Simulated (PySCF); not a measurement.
## Atomic calculation, with input and output: Cr⁹⁺

System: Cr⁹⁺, configuration 1s2 2s2 2p6 3s2 3p3, multiplicity 4.
Method: unrestricted LDA, even-tempered 17s11p5d4f, non-relativistic, point nucleus (PySCF).

Key numbers:

- outcome: converged
- total energy: −1011.9613 hartree
- kinetic energy: 1010.9357 hartree
- ⟨S²⟩: 3.750
- SCF iterations: 5
- hardware: 1 CPU thread, shared host

The input:
```python
from pyscf import gto, scf, dft, mp, cc
mol = gto.M(atom="Cr 0 0 0", charge=9, spin=3, symmetry="D2h",
            basis=gto.etbs([(0, 17, 0.49, 2.5), (1, 11, 0.64, 2.5), (2, 5, 3.8, 2.7), (3, 4, 5.7, 2.7)]))
mf = dft.UKS(mol, xc="LDA,VWN")
mf.irrep_nelec = {'Ag': (3, 3), 'B1u': (2, 1), 'B2u': (2, 1), 'B3u': (2, 1)}
mf.kernel()
```

The script is an equivalent of what the driver set up; the driver started from orbitals of its own, so the log can be shorter than this script's would be, and it computed the properties (radii, ⟨L²⟩, response) afterwards. It held the occupations shell by shell, which the script's counts by irreducible representation don't always enforce.

Output (extracts):
```
damping factor = 0
level_shift factor = 0
DIIS = <class 'pyscf.scf.diis.CDIIS'>
diis_start_cycle = 1
diis_space = 10
diis_damp = 0
SCF conv_tol = 1e-09
SCF conv_tol_grad = None
number electrons alpha = 9  beta = 6
XC functionals = LDA,VWN
    P. A. M. Dirac.,  Math. Proc. Cambridge Philos. Soc. 26, 376 (1930)
    F. Bloch.,  Z. Phys. 57, 545 (1929)
    S. H. Vosko, L. Wilk, and M. Nusair.,  Can. J. Phys. 58, 1200 (1980)
cycle= 1 E= -1011.96128859485  delta_E= -0.016  |g|= 0.0467  |ddm|= 0.0726
cycle= 2 E= -1011.96131776821  delta_E= -2.92e-05  |g|= 0.00873  |ddm|= 0.00337
cycle= 3 E= -1011.96131933364  delta_E= -1.57e-06  |g|= 0.000471  |ddm|= 0.000836
cycle= 4 E= -1011.96131934179  delta_E= -8.16e-09  |g|= 2.08e-05  |ddm|= 0.000104
cycle= 5 E= -1011.96131934182  delta_E= -2.43e-11  |g|= 1.49e-07  |ddm|= 6.19e-06
converged SCF energy = -1011.96131934182  <S^2> = 3.7500891  2S+1 = 4.0000446
```

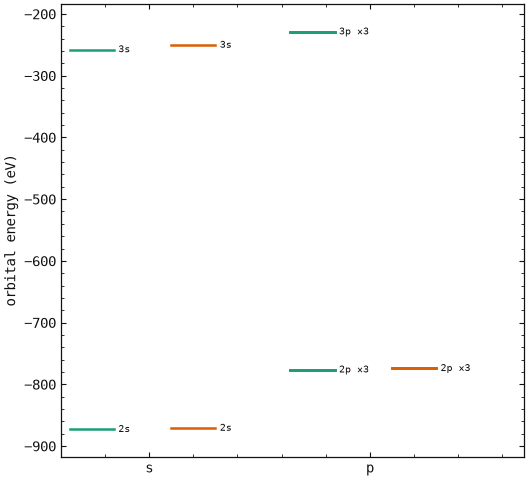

**Figure 1.** Orbital energies of the mean field, from the top down to −872.8 eV, by angular momentum, α spin at the left of each column and β at the right; ×n counts the orbitals under one label. The highest filled orbital is 3p α at −228.8 eV, the lowest empty one p β at −221.7 eV.
